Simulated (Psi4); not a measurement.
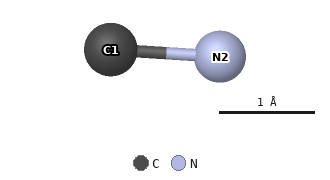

*The structure (ball-and-stick view, seen at a tilt; atoms are numbered from 1 in the order of the input).*

Single-point calculation, with input and output: CN (charge +1)

The run: single-point calculation of CN, charge +1. Method and program: CCSD(T)/cc-pVTZ, RHF (Psi4 1.11).

The geometry is that of the parent species in another charge or spin state. The geometry comes from this level: PBE0-D4/def2-TZVP.

Input (job.json)
```
{
  "schema_name": "qcschema_input",
  "schema_version": 1,
  "molecule": {
    "schema_name": "qcschema_molecule",
    "schema_version": 2,
    "symbols": ["C", "N"],
    "geometry": [0.93654827, -0.30311207, 0.48225811, -0.93654827, 0.30311207, -0.48225811],
    "molecular_charge": 1,
    "molecular_multiplicity": 1,
    "fix_symmetry": "c1"
  },
  "driver": "energy",
  "model": {
    "method": "ccsd(t)",
    "basis": "cc-pVTZ"
  },
  "keywords": {
    "puream": true,
    "e_convergence": 1e-09,
    "d_convergence": 1e-08,
    "scf_type": "pk",
    "num_frozen_docc": 2
  }
}
```

Hardware: 1 thread of Intel Xeon @ 2.90GHz (Ice Lake), 64 GiB of memory available, shared host.

Command:
```bash
psi4 --qcschema job.json -n 1 --memory 1600MB
```

What the program printed
```
Psi4 1.11 release

   => Loading Basis Set <=

    Name: CC-PVTZ
    Role: ORBITAL
    Keyword: BASIS

         ---------------------------------------------------------
                                   SCF
                              RHF Reference
                        1 Threads,   1525 MiB Core
         ---------------------------------------------------------

  ==> Geometry <==

    Molecular point group: c1
    Full point group: C_inf_v

    Geometry (in Bohr), charge = 1, multiplicity = 1:

       Center              X                  Y                   Z               Mass
    ------------   -----------------  -----------------  -----------------  -----------------
         C            0.000000000000    -0.000000000000     1.180602430711    12.000000000000
         N           -0.000000000000     0.000000000000    -1.011722794870    14.003074004430

  Running in c1 symmetry.

  Rotational constants: A = ************  B =      1.93823  C =      1.93823 [cm^-1]
  Rotational constants: A = ************  B =  58106.54239  C =  58106.54239 [MHz]
  Nuclear repulsion =   19.157741520241903

  Charge       = 1
  Multiplicity = 1
  Electrons    = 12
  Nalpha       = 6
  Nbeta        = 6

  ==> Algorithm <==

  SCF Algorithm Type is PK.
  DIIS enabled.
  MOM disabled.
  Fractional occupation disabled.
  Guess Type is SAD.
  Energy threshold   = 1.00e-09
  Density threshold  = 1.00e-08
  Integral threshold = 1.00e-12

  ==> Primary Basis <==

  Basis Set: CC-PVTZ
    Blend: CC-PVTZ
    Number of shells: 20
    Number of basis functions: 60
    Number of Cartesian functions: 70
    Spherical Harmonics?: true
    Max angular momentum: 3

  ==> Integral Setup <==

  Using in-core PK algorithm.
   Calculation information:
      Number of atoms:                   2
      Number of AO shells:              20
      Number of primitives:             52
      Number of atomic orbitals:        70
      Number of basis functions:        60

      Integral cutoff                 1.00e-12
      Number of threads:                 1

  Performing in-core PK
  Using 3350730 doubles for integral storage.
  We computed 22155 shell quartets total.
  Whereas there are 22155 unique shell quartets.

  ==> DiskJK: Disk-Based J/K Matrices <==

    J tasked:                  Yes
    K tasked:                  Yes
    wK tasked:                  No
    Memory [MiB]:             1144
    Schwarz Cutoff:          1E-12

  Minimum eigenvalue in the overlap matrix is 1.8570940237E-03.
  Reciprocal condition number of the overlap matrix is 4.5188004422E-04.
    Using symmetric orthogonalization.

  ==> Pre-Iterations <==

  SCF Guess: Superposition of Atomic Densities via on-the-fly atomic UHF (no occupation information).

   -------------------------
    Irrep   Nso     Nmo
   -------------------------
     A         60      60
   -------------------------
    Total      60      60
   -------------------------

  ==> Iterations <==

                        Total Energy        Delta E     RMS |[F,P]|

   @RHF iter SAD:   -91.25291891487119   -9.12529e+01   0.00000e+00
   @RHF iter   1:   -91.48340855345523   -2.30490e-01   8.68615e-03 DIIS/ADIIS
   @RHF iter   2:   -91.22231591927101    2.61093e-01   1.63933e-02 DIIS/ADIIS
   @RHF iter   3:   -91.63855041591562   -4.16234e-01   9.44824e-04 DIIS/ADIIS
   @RHF iter   4:   -91.64132302658749   -2.77261e-03   2.52461e-04 DIIS/ADIIS
   @RHF iter   5:   -91.64149165491318   -1.68628e-04   5.71347e-05 DIIS
   @RHF iter   6:   -91.64150523179561   -1.35769e-05   1.21526e-05 DIIS
   @RHF iter   7:   -91.64150653637955   -1.30458e-06   8.83981e-06 DIIS
   @RHF iter   8:   -91.64150780426644   -1.26789e-06   6.77541e-06 DIIS
   @RHF iter   9:   -91.64150873744323   -9.33177e-07   1.67286e-06 DIIS
   @RHF iter  10:   -91.64150875151995   -1.40767e-08   1.15202e-07 DIIS
   @RHF iter  11:   -91.64150875160595   -8.60041e-11   8.34541e-09 DIIS
  Energy and wave function converged.

  ==> Post-Iterations <==

    Orbital Energies [Eh]
    ---------------------

    Doubly Occupied:

       1A    -16.092975     2A    -11.842690     3A     -1.660194
       4A     -0.984188     5A     -0.916270     6A     -0.916270

    Virtual:

       7A     -0.525264     8A     -0.196808     9A     -0.196808
      10A      0.021593    11A      0.124446    12A      0.136378
      13A      0.136378    14A      0.318614    15A      0.403108
      16A      0.403108    17A      0.471002    18A      0.471002
      19A      0.493657    20A      0.692604    21A      0.692604
      22A      0.771343    23A      1.059180    24A      1.059180
      25A      1.189087    26A      1.421016    27A      1.421016
      28A      1.681205    29A      1.908204    30A      1.908204
      31A      2.147152    32A      2.535567    33A      2.535567
      34A      2.640955    35A      2.640955    36A      2.692824
      37A      2.739779    38A      2.739779    39A      2.834264
      40A      2.834264    41A      2.906702    42A      2.906702
      43A      3.050173    44A      3.361306    45A      3.361306
      46A      3.910119    47A      3.924363    48A      3.924363
      49A      4.410237    50A      4.410237    51A      4.562988
      52A      4.562988    53A      4.835525    54A      4.835525
      55A      5.019466    56A      5.377914    57A      5.556156
      58A      5.556156    59A      6.078681    60A     12.870239

    Final Occupation by Irrep:
              A
    DOCC [     6 ]
    NA   [     6 ]
    NB   [     6 ]

  @RHF Final Energy:   -91.64150875160595

   => Energetics <=

    Nuclear Repulsion Energy =             19.1577415202419026
    One-Electron Energy =                -156.7733270582647265
    Two-Electron Energy =                  45.9740767864168589
    Total Energy =                        -91.6415087516059685

Computation Completed

Properties will be evaluated at   0.000000,   0.000000,   0.000000 [a0]

Properties computed using the SCF density matrix

 Multipole Moments:

 ------------------------------------------------------------------------------------
     Multipole            Electronic (a.u.)      Nuclear  (a.u.)        Total (a.u.)
 ------------------------------------------------------------------------------------

 L = 1.  Multiply by 2.5417464519 to convert [e a0] to [Debye]
 Dipole X            :          0.0000000            0.0000000            0.0000000
 Dipole Y            :         -0.0000000           -0.0000000           -0.0000000
 Dipole Z            :          1.1414156            0.0015550            1.1429706
 Magnitude           :                                                    1.1429706

 ------------------------------------------------------------------------------------

	total time  =          1 seconds =       0.02 minutes
 MINTS: Wrapper to libmints.

   Calculation information:
      Number of threads:                 1
      Number of atoms:                   2
      Number of AO shells:              20
      Number of SO shells:              20
      Number of primitives:             52
      Number of atomic orbitals:        70
      Number of basis functions:        60

      Number of irreps:                  1
      Integral cutoff                 1.00e-12
      Number of functions per irrep: [  60 ]

 OEINTS: Overlap, kinetic, potential, dipole, and quadrupole integrals
         stored in file 35.

      Computing two-electron integrals...done
      Computed 335921 non-zero two-electron integrals.
        Stored in file 33.

	Wfn Parameters:
	--------------------
	Wavefunction         = CCSD_T
	Number of irreps     = 1
	Number of MOs        = 60
	Number of active MOs = 58
	AO-Basis             = NONE
	Semicanonical        = false
	Reference            = RHF
	Print Level          = 1

	IRREP	# MOs	# FZDC	# DOCC	# SOCC	# VIRT	# FZVR
	-----	-----	------	------	------	------	------
	 A	   60	    2	    4	    0	    54	    0
	Transforming integrals...
	IWL integrals will be deleted.
	(OO|OO)...
	Presorting SO-basis two-electron integrals.
	Sorting File: SO Ints (nn|nn) nbuckets = 1
	Constructing frozen core operators
	Starting first half-transformation.
	Sorting half-transformed integrals.
	First half integral transformation complete.
	Starting second half-transformation.
	Two-electron integral transformation complete.
	(OO|OV)...
	Starting second half-transformation.
	Two-electron integral transformation complete.
	(OO|VV)...
	Starting second half-transformation.
	Two-electron integral transformation complete.
	(OV|OO)...
	Starting first half-transformation.
	Sorting half-transformed integrals.
	First half integral transformation complete.
	Starting second half-transformation.
	Two-electron integral transformation complete.
	(OV|OV)...
	Starting second half-transformation.
	Two-electron integral transformation complete.
	(OV|VV)...
	Starting second half-transformation.
	Two-electron integral transformation complete.
	(VV|OO)...
	Starting first half-transformation.
	Sorting half-transformed integrals.
	First half integral transformation complete.
	Starting second half-transformation.
	Two-electron integral transformation complete.
	(VV|OV)...
	Starting second half-transformation.
	Two-electron integral transformation complete.
	(VV|VV)...
	Starting second half-transformation.
	Two-electron integral transformation complete.
	Frozen core energy     =    -87.12638959953222

	Size of irrep 0 of <ab|cd> integrals:      8.503 (MW) /     68.024 (MB)
	Total:                                     8.503 (MW) /     68.024 (MB)

	Size of irrep 0 of <ia|bc> integrals:      0.630 (MW) /      5.039 (MB)
	Total:                                     0.630 (MW) /      5.039 (MB)

	Size of irrep 0 of tijab amplitudes:       0.047 (MW) /      0.373 (MB)
	Total:                                     0.047 (MW) /      0.373 (MB)

	Nuclear Rep. energy          =     19.15774152024190
	SCF energy                   =    -91.64150875160595
	One-electron energy          =    -38.39187732875950
	Two-electron energy          =     14.71901665644357
	Reference energy             =    -91.64150875160624

	total time  =          1 seconds =       0.02 minutes
            **************************
            *                        *
            *        CCENERGY        *
            *                        *
            **************************

    Nuclear Rep. energy (wfn)     =   19.157741520241903
    SCF energy          (wfn)     =  -91.641508751605954
    Reference energy    (file100) =  -91.641508751606239

    Input parameters:
    -----------------
    Wave function   =     CCSD_T
    Reference wfn   =     RHF
    Brueckner       =     No
    Memory (Mbytes) =     1600.0
    Maxiter         =     50
    R_Convergence   =     1.0e-07
    E_Convergence   =     1.0e-09
    Restart         =     Yes
    DIIS            =     Yes
    AO Basis        =     NONE
    ABCD            =     NEW
    Cache Level     =     2
    Cache Type      =     LOW
    Print Level     =     1
    Num. of threads =     1
    # Amps to Print =     10
    Print MP2 Amps? =     No
    Analyze T2 Amps =     No
    Print Pair Ener =     No
    Local CC        =     No
    SCS-MP2         =     False
    SCSN-MP2        =     False
    SCS-CCSD        =     False

MP2 correlation energy -0.3919143996706699
                Solving CC Amplitude Equations
                ------------------------------
  Iter             Energy              RMS        T1Diag      D1Diag    New D1Diag    D2Diag
  ----     ---------------------    ---------   ----------  ----------  ----------   --------
     0        -0.391914399670670    0.000e+00    0.000000    0.000000    0.000000    0.247295
     1        -0.321756553089414    1.698e-01    0.047776    0.125661    0.125661    0.216694
     2        -0.357924364852281    1.289e-01    0.039480    0.103183    0.103183    0.264660
     3        -0.372855535146807    5.249e-02    0.055843    0.151348    0.151348    0.308520
     4        -0.378810314639045    2.840e-02    0.069487    0.188682    0.188682    0.354671
     5        -0.382018274614675    1.228e-02    0.074458    0.202791    0.202791    0.376133
     6        -0.381748585221094    3.918e-03    0.074946    0.204149    0.204149    0.376244
     7        -0.381578599188373    2.350e-03    0.075696    0.206295    0.206295    0.377159
     8        -0.381818492082491    8.961e-04    0.076063    0.207296    0.207296    0.378139
     9        -0.381751894224702    2.403e-04    0.075962    0.207017    0.207017    0.377795
    10        -0.381779282636748    1.087e-04    0.075987    0.207086    0.207086    0.377914
    11        -0.381783317902543    4.101e-05    0.075976    0.207055    0.207055    0.377917
    12        -0.381788345738950    1.621e-05    0.075973    0.207048    0.207048    0.377928
    13        -0.381787362970412    4.644e-06    0.075972    0.207043    0.207043    0.377924
    14        -0.381787656744911    1.924e-06    0.075971    0.207042    0.207042    0.377925
    15        -0.381787779552237    6.264e-07    0.075972    0.207043    0.207043    0.377926
    16        -0.381787756514448    1.065e-07    0.075972    0.207043    0.207043    0.377926
    17        -0.381787766227232    3.007e-08    0.075972    0.207043    0.207043    0.377926
    18        -0.381787761336230    1.137e-08    0.075972    0.207043    0.207043    0.377926
    19        -0.381787761640924    4.994e-09    0.075972    0.207043    0.207043    0.377926
    20        -0.381787761893663    2.097e-09    0.075972    0.207043    0.207043    0.377926

    Iterations converged.

    Largest TIA Amplitudes:
              1   0         0.1899562223
              0   0         0.0689779983
              1  12         0.0333604035
              1   4         0.0265578670
              2  13        -0.0217227624
              3  14         0.0217227624
              2   2        -0.0186269280
              3   1        -0.0186269280
              1  18         0.0173823248
              1  15        -0.0146583567

    Largest TIjAb Amplitudes:
      1   1   0   0        -0.2971458831
      2   2   2   2        -0.1003852511
      3   3   1   1        -0.1003852511
      1   2   0   2        -0.0926499401
      1   3   0   1        -0.0926499401
      2   1   2   0        -0.0926499401
      3   1   1   0        -0.0926499401
      1   2   2   0        -0.0750268717
      1   3   1   0        -0.0750268717
      2   1   0   2        -0.0750268717

    SCF energy       (wfn)                    =  -91.641508751605954
    Reference energy (file100)                =  -91.641508751606239

    Opposite-spin MP2 correlation energy      =   -0.293505838065403
    Same-spin MP2 correlation energy          =   -0.098408561605267
    Singles MP2 correlation energy            =   -0.000000000000000
    MP2 correlation energy                    =   -0.391914399670670
      * MP2 total energy                      =  -92.033423151276907

    Opposite-spin CCSD correlation energy     =   -0.321856108466459
    Same-spin CCSD correlation energy         =   -0.059931653427203
    Singles CCSD correlation energy           =    0.000000000000000
    CCSD correlation energy                   =   -0.381787761893663
      * CCSD total energy                     =  -92.023296513499901

            **************************
            *                        *
            *        CCTRIPLES       *
            *                        *
            **************************

    Wave function   =    CCSD_T
    Reference wfn   =      RHF

    Nuclear Rep. energy (wfn)                =   19.157741520241903
    SCF energy          (wfn)                =  -91.641508751605954
    Reference energy    (file100)            =  -91.641508751606239
    CCSD energy         (file100)            =   -0.381787761893663
    Total CCSD energy   (file100)            =  -92.023296513499901

    Number of ijk index combinations:               20
    Approx. words needed per explicit thread:          629856
    Number of threads for explicit ijk threading:    1

    MKL num_threads set to 1 for explicit threading.

    (T) energy                                =   -0.041027552042594
      * CCSD(T) total energy                  =  -92.064324065542493

    Psi4 run time: 0:00:04.76
```

File result.json
```
{
 "driver": "energy",
 "model": {
  "method": "ccsd(t)",
  "basis": "cc-pVTZ"
 },
 "success": true,
 "return_result": -92.0643240655425,
 "properties": {
  "calcinfo_nbasis": 60,
  "calcinfo_nmo": 60,
  "calcinfo_nalpha": 6,
  "calcinfo_nbeta": 6,
  "calcinfo_natom": 2,
  "nuclear_repulsion_energy": 19.157741520241903,
  "return_energy": -92.0643240655425,
  "scf_one_electron_energy": -156.77332705826473,
  "scf_two_electron_energy": 45.97407678641686,
  "scf_dipole_moment": [8.188424034115584e-15, -2.012156173499893e-14, 1.1429706032129847],
  "scf_total_energy": -91.64150875160595,
  "scf_iterations": 11,
  "mp2_same_spin_correlation_energy": -0.09840856160526651,
  "mp2_opposite_spin_correlation_energy": -0.2935058380654034,
  "mp2_singles_energy": -3.6574522638482308e-28,
  "mp2_doubles_energy": -0.39191439967066993,
  "mp2_correlation_energy": -0.39191439967066993,
  "mp2_total_energy": -92.0334231512769,
  "ccsd_same_spin_correlation_energy": -0.059931653427202525,
  "ccsd_opposite_spin_correlation_energy": -0.3218561084664594,
  "ccsd_singles_energy": 0.0,
  "ccsd_doubles_energy": -0.3817877618936619,
  "ccsd_correlation_energy": -0.38178776189366254,
  "ccsd_total_energy": -92.0232965134999,
  "ccsd_iterations": 20,
  "ccsd_prt_pr_correlation_energy": -0.4228153139362567,
  "ccsd_prt_pr_total_energy": -92.0643240655425
 }
}
```

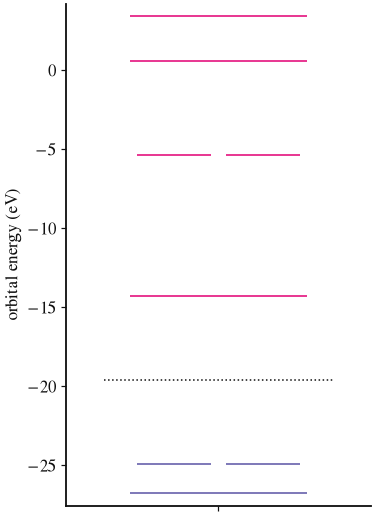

*Orbital energies near the frontier (SCF reference); the dotted line parts filled from empty levels, and levels within 0.02 eV of each other stand side by side.*

Highest filled −24.93 eV, lowest empty −14.29 eV, 10.64 eV apart.

Results in brief

```csv
quantity,value
outcome,converged
total energy,−92.064324 hartree
SCF energy,−91.641509 hartree
MP2 energy,−92.033423 hartree
CCSD energy,−92.023297 hartree
correlation energy,−0.422815 hartree
(T) correction,−0.041028 hartree
basis functions,60
T1 diagnostic,0.076
HOMO of the SCF reference,−24.93 eV
LUMO of the SCF reference,−14.29 eV
wall time,6.3 s
peak memory,0.37 GiB
```

Notes

The record of the run, not the program, notes: large T1.
